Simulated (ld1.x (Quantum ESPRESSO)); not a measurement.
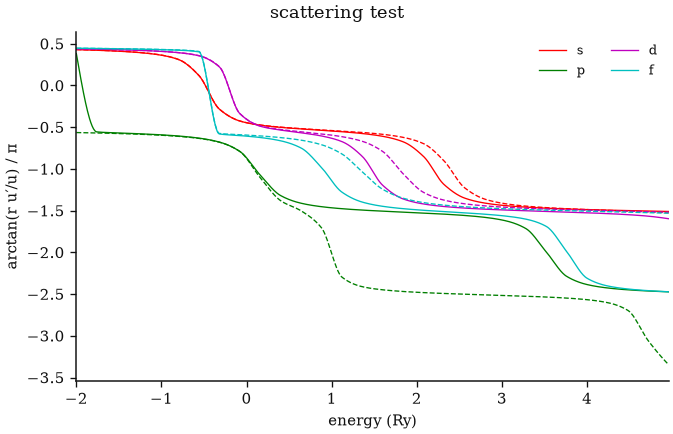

Unwrapped phase arctan(r u′/u) in units of π against energy, all-electron (solid) and pseudo (dashed); the pseudo phase is matched to the all-electron one at the reference energy. Here u = r R(r). A near-vertical step is a level narrower than the spacing of the points behind the curves.

```json
{
 "Element": "einsteinium (Es)",
 "Generator": "ld1.x (Quantum ESPRESSO) 7.5",
 "Type": "norm-conserving Troullier–Martins (Kleinman–Bylander form)",
 "Functional": "PBE",
 "Relativity": "scalar-relativistic",
 "Frozen core": "[Rn]",
 "Valence charge": "13",
 "Reference configuration": "5f11 6d0 7s1 7p1",
 "Partial waves": "7s (bound): rc 2.90 bohr; 6d (bound, empty): rc 3.55 bohr; 5f (bound): rc 1.50 bohr; 7p (bound): rc 3.20 bohr",
 "Local potential": "the p channel",
 "Core correction": "Bessel-smoothed model core, default radius (core density twice the valence density)"
}
```

Over which energies does the pseudo-atom scatter like the all-electron atom (phases within 0.05 rad)?

s: up to about 1.5 Ry; p: between about -1.8 and 0.1 Ry; d: up to about 0.7 Ry; f: up to about 0.1 Ry.

Does the potential have spurious states?

Going away from the reference energies, the phases part by more than π/2 in: p at about 1.0 Ry (above its reference energy, pseudo phase lower); p at about -1.9 Ry (below its reference energy, pseudo phase lower, at the 6p core level, which only the all-electron atom has); f at about 3.8 Ry (above its reference energy, pseudo phase higher). Such a step is either a state that only one of the two atoms has or an ordinary level shifted in energy. The separate test gives: ghost state below the valence levels: s at -37.7 eV. The bound ghosts lie below the range of the plot.

The run behind this needed 4 s on one thread (processor not recorded).
